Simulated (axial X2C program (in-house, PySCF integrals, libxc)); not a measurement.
**Relativistic diatomic calculation, with input and output: RfSi⁻**

System: RfSi⁻, single determinant with Ω = 1/2. The distance is the PBE0 minimum at charge −1.
Method: expectation values, HF and Kohn-Sham, two-component X2C with atomic mean-field Coulomb and Gaunt terms, Rf dyall-acv3z, Si dyall-av3z (cores contracted) (axial X2C program (in-house, PySCF integrals, libxc)).

## Input
```
{"zs": [104, 14], "q": -1, "bas": ["dyall-acv3z", "dyall-av3z"], "r0": 2.73, "levels": ["PBE0", "HF", "LDA", "BP86", "PBE"], "nst": 3}
```

The line is the task of a batch: nuclear charges, charge, bases, the levels to run, a first guess of the distance and further settings. This report covers the levels named above. The log is that of the reference distance, started from orbitals converged before.

The run was one of a batch that the task file lists, launched with:
```bash
python <driver script> task.json out
```

## Output
```
two-component X2C + atomic mean field  PBE0
basis functions 293  fitting functions 1357  grid points 5083
iter        total energy     max residual
   1     -38929.594500622     1.42e-05
   2     -38929.594500637     3.36e-05
   3     -38929.594500659     1.34e-05
   4     -38929.594500678     1.15e-05
   5     -38929.594500741     7.91e-06
   6     -38929.594500770     5.16e-06
   7     -38929.594500782     1.93e-06
   8     -38929.594500785     9.35e-07
   9     -38929.594500785     4.56e-07
converged
one-electron -53165.02363208  Coulomb 14622.18523148  exact exchange -156.79901326  xc functional -482.75409115  nuclear repulsion 300.38285345  atomic mean-field constant -47.58584923
```

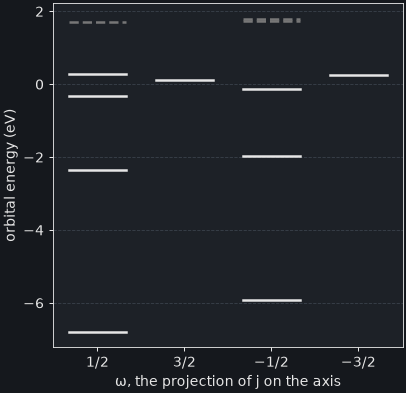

Orbital energies (PBE0) near the frontier at 2.56 Å, filled (solid) and empty (dashed). The highest filled spinor (1/2; 46 % Rf d, 40 % Si p) lies at 0.29 eV, the lowest empty one (1/2; 81 % Rf p, 10 % Rf s) at 1.71 eV. A filled level above zero is held only by the finite basis .

## Outcome

- outcome: HF not converged
- hardware: 1 thread of Intel Xeon (Granite Rapids), 144 GiB of memory available, shared host
- wall time: 28 s
- peak memory: 0.6 GiB

## What went wrong

The SCF did not converge for HF; the log shown is that of a level that did.
